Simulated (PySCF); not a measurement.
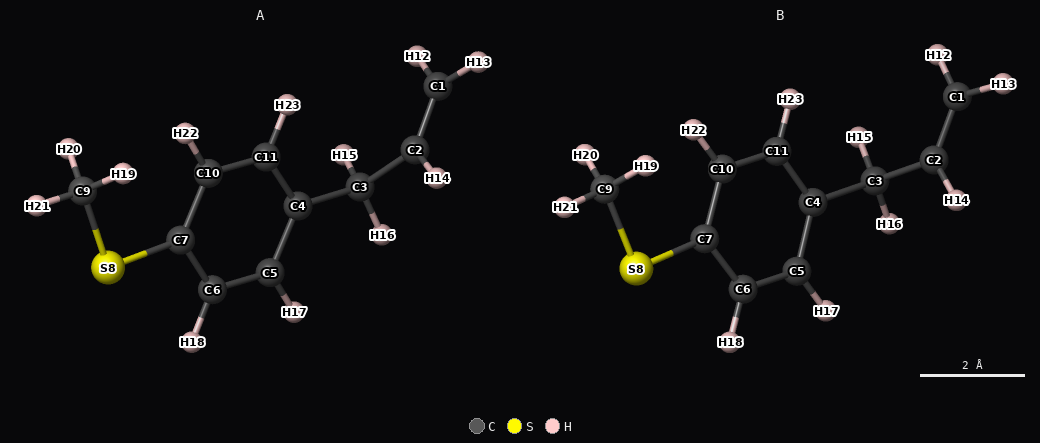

Two geometries of C$_{10}$H$_{12}$S, drawn at one scale. One is the start of a relaxation, the other its converged end. Style: ball-and-stick. Shown at a tilt.

The calculation used PySCF 2.14.0, density-fitted response routines, PBE0-D3(BJ)/def2-SVP geometry optimisation, gas phase. 

Which geometry has the lower energy?

Answer. Structure A is the relaxed one. The start comes from GFN2-xTB. Its atoms were then displaced at random by about 0.01 Å. The largest moves after the best rigid fit, 0.54 Å, are those of H12, H13 and H23. Largest moves by element: H 0.54 Å, C 0.34 Å, S 0.21 Å. Among the contacts that change: C3–C4 1.560 → 1.511 Å, C11–H23 1.046 → 1.094 Å, S8–C9 1.834 → 1.798 Å, C3–H16 1.067 → 1.103 Å. Among the angles between lasting bonds that change: C2–C3–C4 108.9° → 113.3°, C5–C4–C11 121.7° → 117.7°, H15–C3–H16 110.0° → 106.3°. Among other motions, torsion angles change about C3–C4 by about 25°. After 14 geometry steps the energy has fallen by 0.331 eV. Cost: 3.4 min on 1 thread of AMD EPYC 9R45 96-Core Processor (shared host).
